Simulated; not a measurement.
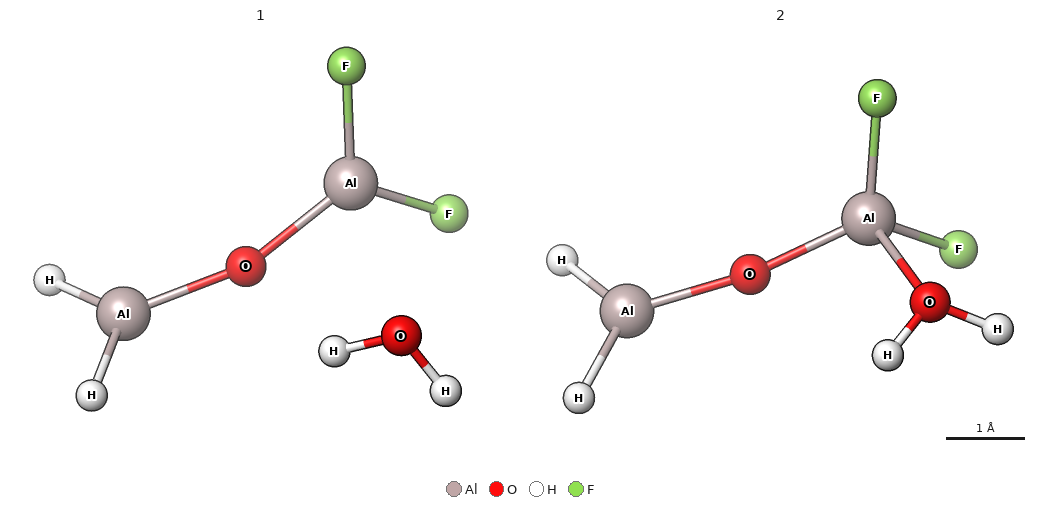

Two geometries of Al2H4O2F2, drawn at one scale. One is the start of a relaxation, the other its converged end. A ball-and-stick model, seen from a free direction.

Computed with RHF/def2-SVP. Set-up: no spin polarisation; force threshold 0.03 eV/Å; at most 50 steps.

Question: Which geometry has the lower energy?

Answer: Structure 2 is the relaxed one. The run was meant to prepare an end point of a later path (reaction) calculation, from a guessed geometry; whether the relaxed structure still is that end point isn't judged here. The largest move after the best rigid fit is that of an H atom, 0.94 Å. Largest moves by element: H 0.94 Å, O 0.57 Å, Al 0.56 Å, F 0.52 Å. Among the contacts that change: Al–O 2.960 → 1.957 Å, Al–O 1.730 → 1.688 Å, H–O 0.972 → 0.950 Å, Al–F 1.639 → 1.656 Å. New bonds form, among them: Al–O (2.96 → 1.96 Å). Bond angles that change, for instance: Al–O–Al 161.2° → 168.8°, F–Al–F 118.3° → 114.5°, H–O–H 105.9° → 109.5°. Over 11 accepted moves (13 points after the start) the energy falls by 24.2 kcal/mol. Largest force component: 1.7 eV/Å at the start, 0.026 eV/Å at the end. The line search rejected the trial steps at points 8, 12 of the run, counted from 0. The forces were under the threshold at step 11 (counted from 0), but the run went on from there.

Limits of the set-up: the start holds two separate molecules, 2.2 Å apart at their closest, whose relative position is a soft coordinate and is computed without a dispersion correction; Hartree-Fock leaves out electron correlation.

Time and hardware: the run behind this (10 atoms in its input) took 22 s on 2 threads of Arm Neoverse V1, with a peak memory of 0.23 GiB. Command: `dft run input.yaml --threads 2 --pin off --max-ram 3072MiB --backend cpu --events-out ev --progress --plain --runs-dir out`. The host was shared, so the time is rough. The program was a development build.
